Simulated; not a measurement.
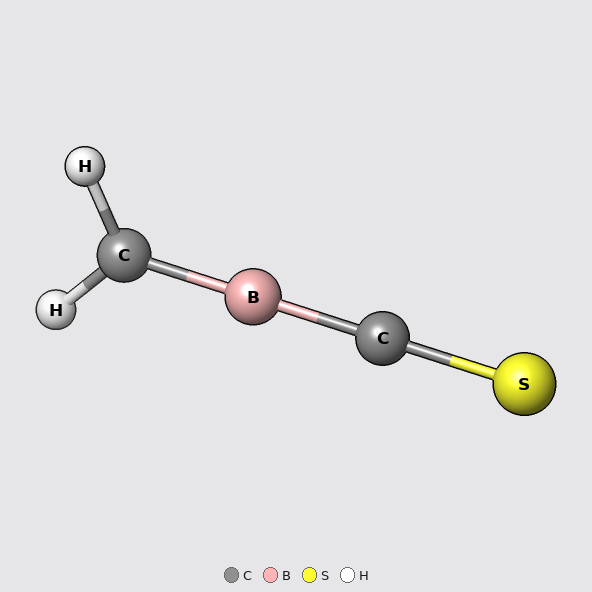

Simulated data, not a measurement (program: the program).

A ball-and-stick model of a molecule. Every bond is drawn as one stick, whatever its order.

Charge 0, doublet.

**What is the molecular formula?**

C₂H₂BS, 6 atoms: 2 carbon, 2 hydrogen, 1 boron and 1 sulfur.

**Write the SMILES.**

[CH2]B=C=S

**How many bonds of each kind are drawn?**

2 C–B, 2 C–H, 1 C–S.

Timing: the PBE0-D4/def2-TZVP relaxation behind this (6 atoms in its input) needed 32 s (wall time) on 2 threads of Arm Neoverse V1. The host was shared with other jobs. The program was a development build.
